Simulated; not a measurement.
A series of calculations on CH$_{5}$AsOSi

Part 1: Relaxation

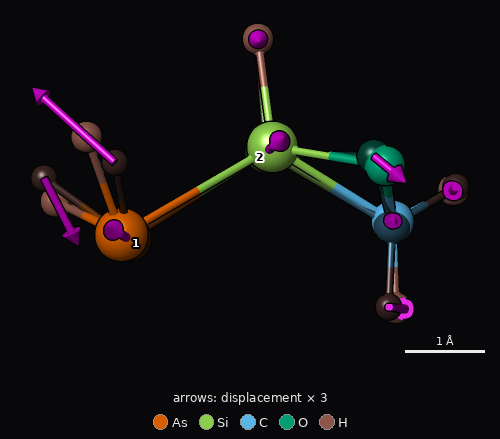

A relaxation of CH$_{5}$AsOSi. The starting structure is drawn faded, the final one solid; purple arrows show the displacements, magnified 3 times. The two geometries are superimposed by the best rigid fit.

Style: ball-and-stick. Shown at a tilt.

The run was meant to prepare an end point of a later path (inversion) calculation, from a guessed geometry; whether the relaxed structure still is that end point isn't judged here.

Method: RKS B3LYP/def2-SVP.

Input
```yaml
crystal:
  periodic: [false, false, false]
  atoms:
    - { symbol: As, position_ang: [-1.1377, 1.614, -0.0459] }
    - { symbol: Si, position_ang: [0.4769, 0.0573, -0.2824] }
    - { symbol: C, position_ang: [-0.1117, -1.6865, -0.1512] }
    - { symbol: O, position_ang: [0.3853, -1.0896, 1.0316] }
    - { symbol: H, position_ang: [-0.3807, 2.6882, -0.9268] }
    - { symbol: H, position_ang: [-0.5754, 2.2023, 1.2802] }
    - { symbol: H, position_ang: [1.923, 0.4573, -0.3216] }
    - { symbol: H, position_ang: [0.6795, -2.4474, -0.4749] }
    - { symbol: H, position_ang: [-1.1706, -1.8417, -0.126] }
basis:
  gaussian: { orbitals: def2-SVP }
hamiltonian:
  xc: b3lyp
relax:
  f_tol: 0.015
  max_steps: 40
```

Command:
```bash
dft run input.yaml --threads 2 --pin off --max-ram 3072MiB --backend cpu --events-out ev --progress --plain --runs-dir out
```

**Which element moves most?**

Hydrogen: up to 0.51 Å, against 0.32 Å for silicon.

**Describe the change and its energy.**

The atom that moves furthest after the best rigid fit is H6 (0.51 Å). By element the largest moves are H 0.51 Å, Si 0.32 Å, As 0.27 Å, O 0.21 Å, C 0.11 Å. Near-neighbour distances that change, for instance: As1–Si2 2.255 → 2.372 Å, C3–O4 1.415 → 1.464 Å, As1–H5 1.582 → 1.533 Å, Si2–O4 1.747 → 1.700 Å. Bond angles that change, for instance: H8–C3–H9 126.4° → 113.2°, O4–Si2–H7 104.2° → 115.3°, Si2–C3–H8 112.8° → 121.5°. Among other motions, torsion angles change about As1–Si2 by about 25°. After 11 accepted moves (12 points after the start) the energy has fallen by 0.509 eV. The largest force component goes from 3 to 0.005 eV/Å. The line search rejected the trial step at point 3 of the run, counted from 0.

Part 2: Relaxation

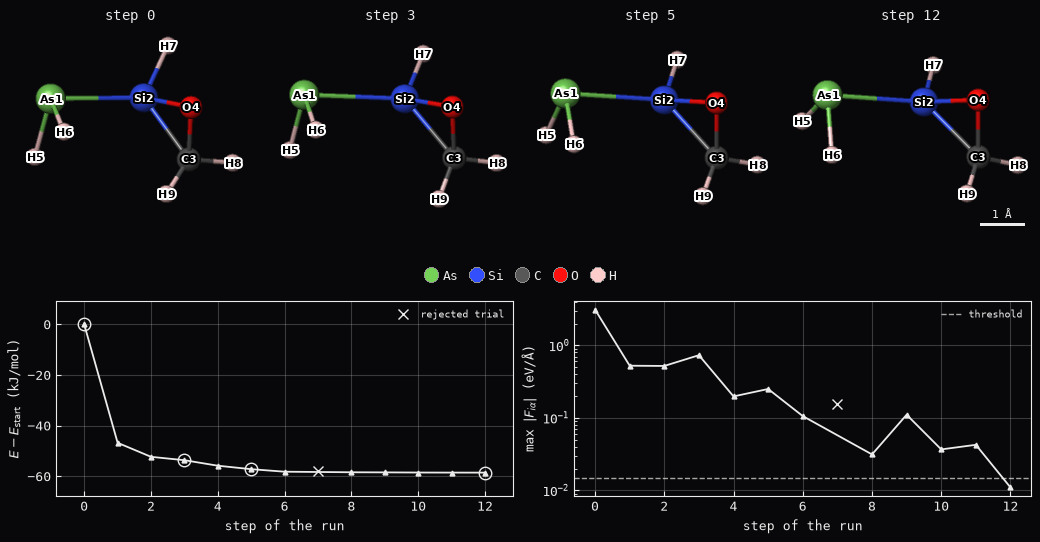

Frames of a relaxation of CH5AsOSi, marked on the history of the run. The picture is a ball-and-stick view, seen at a tilt.

The run was meant to prepare an end point of a later path (inversion) calculation, from a guessed geometry; whether the relaxed structure still is that end point isn't judged here.

Computed with an electronic-structure code, RKS B3LYP/def2-SVP.

Input file:
```yaml
crystal:
  periodic: [false, false, false]
  atoms:
    - { symbol: As, position_ang: [-1.1377, 1.614, -0.0459] }
    - { symbol: Si, position_ang: [0.4769, 0.0573, -0.2824] }
    - { symbol: C, position_ang: [-0.1117, -1.6865, -0.1512] }
    - { symbol: O, position_ang: [0.3853, -1.0896, 1.0316] }
    - { symbol: H, position_ang: [-1.90814, 1.16885, -1.35403] }
    - { symbol: H, position_ang: [-2.04411, 0.74138, 0.8694] }
    - { symbol: H, position_ang: [1.923, 0.4573, -0.3216] }
    - { symbol: H, position_ang: [0.6795, -2.4474, -0.4749] }
    - { symbol: H, position_ang: [-1.1706, -1.8417, -0.126] }
basis:
  gaussian: { orbitals: def2-SVP }
hamiltonian:
  xc: b3lyp
relax:
  f_tol: 0.015
  max_steps: 40
```

Run as
```bash
dft run input.yaml --threads 2 --pin off --max-ram 3072MiB --backend cpu --events-out ev --progress --plain --runs-dir out
```

### Describe the path.

The energy falls by 58.5 kJ/mol in 11 accepted moves (12 points after the start). Largest force component: 3.1 eV/Å at the start, 0.011 eV/Å at the end. The line search rejected the trial step at point 7 of the run, counted from 0. H5 moves most after the best rigid fit: 0.89 Å. Largest moves by element: H 0.89 Å, As 0.33 Å, C 0.24 Å, O 0.23 Å, Si 0.21 Å. Some distances before and after: As1–Si2 2.255 → 2.373 Å, C3–O4 1.415 → 1.469 Å, As1–H5 1.582 → 1.532 Å, Si2–O4 1.747 → 1.698 Å. Among the angles between lasting bonds that change: H8–C3–H9 126.4° → 113.0°, O4–Si2–H7 104.2° → 115.7°, As1–Si2–C3 114.6° → 125.6°. Among other motions, torsion angles change about As1–Si2 by about 50°. From step 0 to 3: H9 moves most (0.32 Å), energy −53.6 kJ/mol. From step 3 to 5: H5 moves most (0.39 Å), energy −3.54 kJ/mol. From step 5 to 12: H5 moves most (0.33 Å), energy −1.36 kJ/mol.

| step | E − E(0), kJ/mol | largest force component, eV/Å | note |
| --- | --- | --- | --- |
| 0 | 0.00 | 3.1151 |  |
| 1 | -46.73 | 0.5244 |  |
| 2 | -52.27 | 0.5205 |  |
| 3 | -53.60 | 0.7323 |  |
| 4 | -55.78 | 0.1977 |  |
| 5 | -57.15 | 0.2503 |  |
| 6 | -58.14 | 0.1058 |  |
| 7 | -58.04 | 0.1576 | rejected |
| 8 | -58.37 | 0.0313 |  |
| 9 | -58.41 | 0.1104 |  |
| 10 | -58.47 | 0.0367 |  |
| 11 | -58.49 | 0.0425 |  |
| 12 | -58.51 | 0.0110 |  |

Part 3: Path

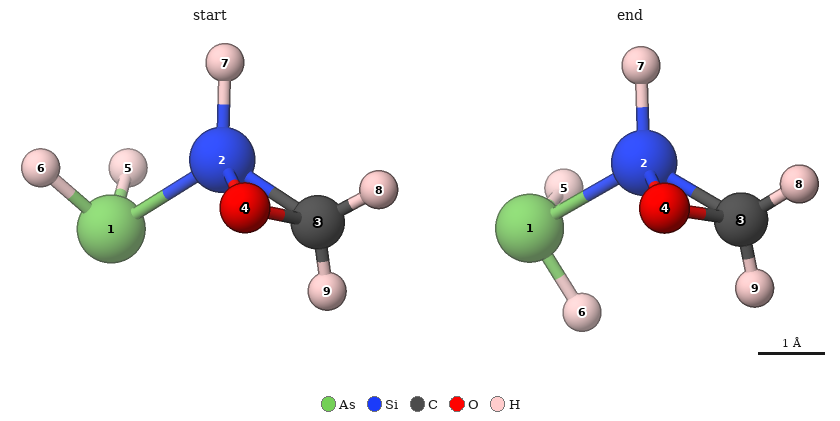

The two relaxed end points of a path for CH$_{5}$AsOSi. Style: ball-and-stick. Shown at a tilt.

The calculation used RKS B3LYP/def2-SVP.

Set-up: 7 movable images; climbing image; force threshold 0.03 eV/Å; iteration limit 60.

Start:
```xyz
9

As   -1.1733    1.7549    0.1794
Si    0.4677    0.0475    0.0364
C    -0.0346   -1.6970   -0.2271
O     0.2700   -1.2389    1.1299
H    -0.6015    2.4586   -1.0569
H    -0.2995    2.5950    1.1167
H     1.8749    0.4609   -0.2107
H     0.6724   -2.4479   -0.6099
H    -1.0875   -1.9792   -0.3748
```

End:
```xyz
9

As   -0.3538    2.1347    0.5983
Si    0.7254    0.0994    0.0271
C    -0.0929   -1.5340   -0.1348
O     0.5419   -1.1704    1.1387
H    -0.3004    2.6185   -0.8546
H    -1.7404    1.5167    0.4169
H     2.1039    0.3075   -0.4933
H     0.3910   -2.3814   -0.6431
H    -1.1861   -1.6370   -0.0721
```

> What barrier does the band find between them, and by what path?

The two ends have nearly the same energy, and the highest point, image 4, lies 120.7 kJ/mol above the start. The motion is an umbrella inversion at As1. No bond forms or breaks between the ends. Among the angles between lasting bonds that change up to the highest image: Si2–As1–H6 92.1° → 125.9°, Si2–As1–H5 91.4° → 122.0°. The band is converged. At the top, the vibrational analysis gives one imaginary mode (693i cm⁻¹), as a transition state must have.

Energies of the converged images:

```json
{"image": "0", "path (Å)": "0.00", "E (kJ/mol)": "0.0"}
{"image": "1", "path (Å)": "0.93", "E (kJ/mol)": "1.8"}
{"image": "2", "path (Å)": "1.86", "E (kJ/mol)": "3.1"}
{"image": "3", "path (Å)": "2.79", "E (kJ/mol)": "5.1"}
{"image": "4", "path (Å)": "3.71", "E (kJ/mol)": "120.7"}
{"image": "5", "path (Å)": "4.17", "E (kJ/mol)": "52.6"}
{"image": "6", "path (Å)": "4.63", "E (kJ/mol)": "5.2"}
{"image": "7", "path (Å)": "5.09", "E (kJ/mol)": "1.0"}
{"image": "8", "path (Å)": "5.55", "E (kJ/mol)": "0.5"}
```

The geometry at the top of the path:

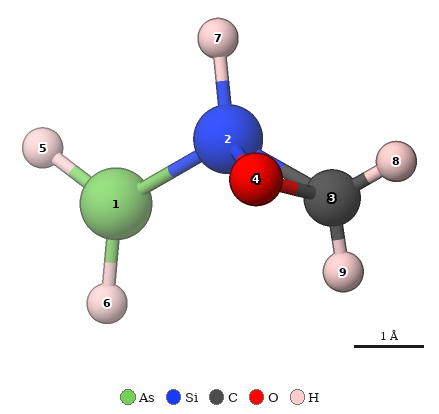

Wall times: B3LYP/def2-SVP relaxation (2 runs, 9 atoms), 31 to 33 s each; B3LYP/def2-SVP vibrational analysis, 74 s; B3LYP/def2-SVP path search (9 atoms), 4.8 min. They ran on 2 threads of Intel Xeon 6975P-C (Granite Rapids). This isn't a like-for-like benchmark. The hosts were shared with other jobs. The program was a development build.
